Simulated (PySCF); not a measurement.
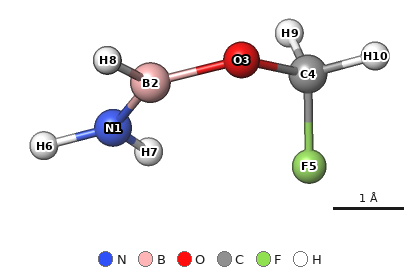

The structure as given in the input (ball-and-stick view, seen at an oblique angle; atoms are numbered from 1 in the order of the input). Bond lengths as drawn: B–H 1.15 Å, B–N 1.37 Å, B–O 1.36 Å, C–F 1.39 Å, C–H 1.08 to 1.11 Å, C–O 1.40 Å and H–N 1.01 to 1.03 Å.

**Run report: CH5BFNO, geometry relaxation**

System: CH5BFNO, SMILES NBOCF.
Method: PBE0-D3(BJ)/def2-SVP geometry optimisation, gas phase (PySCF 2.14.0).

**Output**
```
step   0  E = -295.31982959  max force = 0.045192
step   1  E = -295.32594461  max force = 0.010405
step   2  E = -295.32606734  max force = 0.005345
step   3  E = -295.32637264  max force = 0.001595
step   4  E = -295.32640589  max force = 0.001406
step   5  E = -295.32644041  max force = 0.000622
step   6  E = -295.32644945  max force = 0.000436
optimisation converged
```

**Trajectory as extended XYZ (Å, eV, eV/Å), 7 frames, from step=0 to step=6**
```
10
Properties=species:S:1:pos:R:3:forces:R:3 step=0 energy=-8036.06188
N    -1.3142    0.3824   -0.4117   -1.5533   1.5209  -1.6092
B    -0.9502   -0.5228    0.5430    0.8701   0.1227  -0.0740
O     0.3402   -0.7287    0.9103    2.3234   0.2179   0.1382
C     1.4513   -0.0106    0.4402   -2.3239   0.1353  -0.6235
F     1.4969   -0.0554   -0.9450    0.1177   0.0507   0.5923
H    -2.2931    0.5396   -0.7008    0.8664  -0.2669   0.4299
H    -0.6800    0.9448   -0.9684    0.1217  -0.2179   0.1006
H    -1.7103   -1.1720    1.1053   -1.2632  -0.8771   0.7478
H     1.3618    1.0633    0.7255    0.1384  -0.2857  -0.0437
H     2.3479   -0.4616    0.8256    0.7027  -0.3999   0.3417
10
Properties=species:S:1:pos:R:3:forces:R:3 step=1 energy=-8036.22828
N    -1.3094    0.3255   -0.4974    0.0752  -0.2106   0.2584
B    -0.9049   -0.6024    0.4696    0.1189  -0.0404   0.0520
O     0.4178   -0.7904    0.8504   -0.4567   0.0141  -0.2342
C     1.4083    0.0788    0.5053    0.4861   0.1435   0.5350
F     1.5148    0.2678   -0.8452   -0.1023  -0.0878  -0.2204
H    -2.2844    0.4077   -0.7372   -0.1019   0.0789  -0.0747
H    -0.6754    0.8439   -1.0876    0.0794   0.0452  -0.0553
H    -1.7251   -1.2853    1.0434    0.0681   0.0336  -0.0635
H     1.2447    1.0812    0.9579   -0.0063  -0.1277  -0.0832
H     2.3675   -0.3482    0.8642   -0.1604   0.1511  -0.1141
10
Properties=species:S:1:pos:R:3:forces:R:3 step=2 energy=-8036.23162
N    -1.2728    0.3237   -0.4645   -0.2748   0.0634  -0.0407
B    -0.9137   -0.6360    0.4846    0.1708   0.1771  -0.0848
O     0.4079   -0.7935    0.8641    0.0393  -0.1497   0.1428
C     1.3840    0.0882    0.4946   -0.0560  -0.0397   0.1433
F     1.4635    0.2043   -0.8702    0.1223   0.0268  -0.1379
H    -2.2293    0.4655   -0.7575    0.0098  -0.0314   0.0466
H    -0.5933    0.8464   -1.0021   -0.0015  -0.0384  -0.0208
H    -1.7361   -1.3385    1.0235    0.0551   0.0009  -0.0247
H     1.1868    1.1022    0.8932   -0.0134   0.0005  -0.0127
H     2.3569   -0.2835    0.8577   -0.0515  -0.0094  -0.0112
10
Properties=species:S:1:pos:R:3:forces:R:3 step=3 energy=-8036.23993
N    -1.3051    0.3282   -0.4736    0.0317   0.0820  -0.0495
B    -0.9050   -0.6198    0.4709   -0.0157  -0.0010   0.0471
O     0.4117   -0.7879    0.8615    0.0204   0.0089  -0.0054
C     1.4037    0.0823    0.5050   -0.0803  -0.0251  -0.0091
F     1.5056    0.1958   -0.8607    0.0287   0.0317  -0.0294
H    -2.2706    0.4471   -0.7479    0.0347  -0.0484   0.0585
H    -0.6481    0.8639   -1.0268    0.0041  -0.0165  -0.0165
H    -1.7173   -1.3284    1.0146    0.0030  -0.0260  -0.0039
H     1.2133    1.0981    0.9000   -0.0171   0.0231  -0.0101
H     2.3657   -0.3006    0.8805   -0.0094  -0.0288   0.0182
10
Properties=species:S:1:pos:R:3:forces:R:3 step=4 energy=-8036.24083
N    -1.2988    0.3319   -0.4741   -0.0249  -0.0302   0.0482
B    -0.9041   -0.6183    0.4710    0.0723   0.0128   0.0045
O     0.4129   -0.7896    0.8565   -0.0276  -0.0294  -0.0337
C     1.4008    0.0843    0.5028    0.0381   0.0204   0.0637
F     1.5149    0.2074   -0.8618   -0.0254  -0.0135   0.0012
H    -2.2704    0.4327   -0.7280   -0.0136   0.0433  -0.0454
H    -0.6503    0.8612   -1.0430   -0.0123  -0.0175   0.0006
H    -1.7170   -1.3275    1.0141    0.0010   0.0007  -0.0094
H     1.2064    1.0989    0.9012   -0.0087  -0.0047  -0.0204
H     2.3594   -0.3025    0.8846    0.0011   0.0179  -0.0093
10
Properties=species:S:1:pos:R:3:forces:R:3 step=5 energy=-8036.24177
N    -1.2976    0.3306   -0.4682   -0.0089   0.0116   0.0071
B    -0.9015   -0.6240    0.4717    0.0025   0.0052   0.0015
O     0.4152   -0.7926    0.8567    0.0148  -0.0320  -0.0055
C     1.3979    0.0868    0.5020   -0.0051   0.0163   0.0105
F     1.5127    0.1983   -0.8639   -0.0003  -0.0017  -0.0014
H    -2.2665    0.4444   -0.7285   -0.0040  -0.0011  -0.0074
H    -0.6443    0.8577   -1.0336   -0.0014  -0.0061  -0.0043
H    -1.7126   -1.3386    1.0098   -0.0014  -0.0018  -0.0003
H     1.1917    1.1031    0.8888   -0.0030   0.0042  -0.0034
H     2.3590   -0.2871    0.8886    0.0068   0.0052   0.0030
10
Properties=species:S:1:pos:R:3:forces:R:3 step=6 energy=-8036.24202
N    -1.2970    0.3286   -0.4647   -0.0032   0.0095   0.0010
B    -0.8983   -0.6291    0.4714   -0.0162   0.0040  -0.0020
O     0.4193   -0.7962    0.8540    0.0224  -0.0181   0.0020
C     1.3958    0.0911    0.5014   -0.0099   0.0107  -0.0088
F     1.5139    0.1987   -0.8648    0.0051   0.0021   0.0006
H    -2.2658    0.4442   -0.7248    0.0006  -0.0106   0.0004
H    -0.6439    0.8533   -1.0326    0.0009  -0.0005  -0.0021
H    -1.7078   -1.3466    1.0082    0.0002  -0.0013   0.0012
H     1.1784    1.1070    0.8831   -0.0015   0.0017   0.0025
H     2.3592   -0.2725    0.8923    0.0016   0.0025   0.0053
```

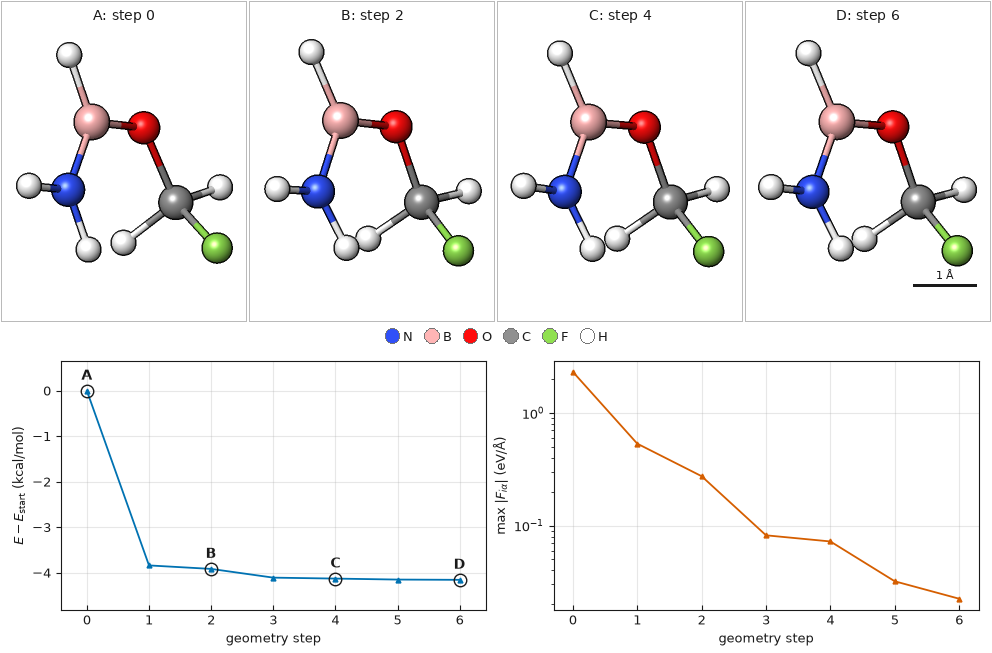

Frames of the relaxation (ball-and-stick view, seen at a tilt) above the curves, on which the letters mark them (steps are counted from 0).

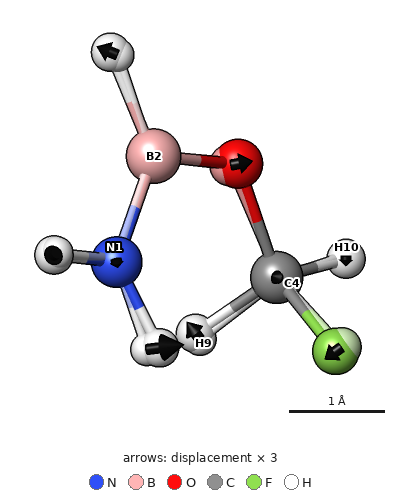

Start (faint) and end (solid) with the displacements as black arrows, magnified 3 times (ball-and-stick view, seen at a tilt). The two geometries are laid on each other by the best rigid fit. Over 6 geometry steps the energy falls by 4.15 kcal/mol. The largest force component goes from 2.3 to 0.022 eV/Å. The largest move after the best rigid fit is that of H7, 0.14 Å. By element the largest moves are H 0.14 Å, O 0.08 Å, F 0.08 Å, C 0.04 Å, N 0.03 Å, B 0.02 Å. Distances before and after: B2–H8 1.147 → 1.208 Å, O3–C4 1.404 → 1.366 Å, N1–B2 1.365 → 1.397 Å, C4–H10 1.075 → 1.101 Å. Among the angles that change: H6–N1–H7 110.8° → 114.5°, B2–O3–C4 125.7° → 122.1°, B2–N1–H7 125.8° → 123.2°. (Atoms are counted from 1 in the order of the input.)

The run was set up as follows.

**Input file**
```
{"job": {"xc": "PBE0", "basis": "def2-SVP", "d3": "d3bj", "grid": 1, "shake": 0.01, "kind": "geom"}, "charge": 0, "multiplicity": 1}
N     -1.314210     0.382370    -0.411690
B     -0.950160    -0.522840     0.543040
O      0.340240    -0.728660     0.910340
C      1.451350    -0.010590     0.440250
F      1.496910    -0.055380    -0.944970
H     -2.293070     0.539620    -0.700820
H     -0.680000     0.944850    -0.968430
H     -1.710300    -1.171970     1.105260
H      1.361840     1.063310     0.725530
H      2.347850    -0.461640     0.825610
```

The first line tells a small driver script what to run in PySCF; the rest is the geometry in Å.

Run as:
```bash
OMP_NUM_THREADS=1 python <driver script> task.json out
```

**Key numbers**

- outcome: converged
- total energy: −295.326449 hartree
- dipole moment: 1.91 D
- point group: C1
- hardware: 1 CPU thread, shared host
- wall time: 20 s
- peak memory: 0.38 GiB

Hardware used: one thread of Arm Neoverse V1. The machine was shared with other jobs.
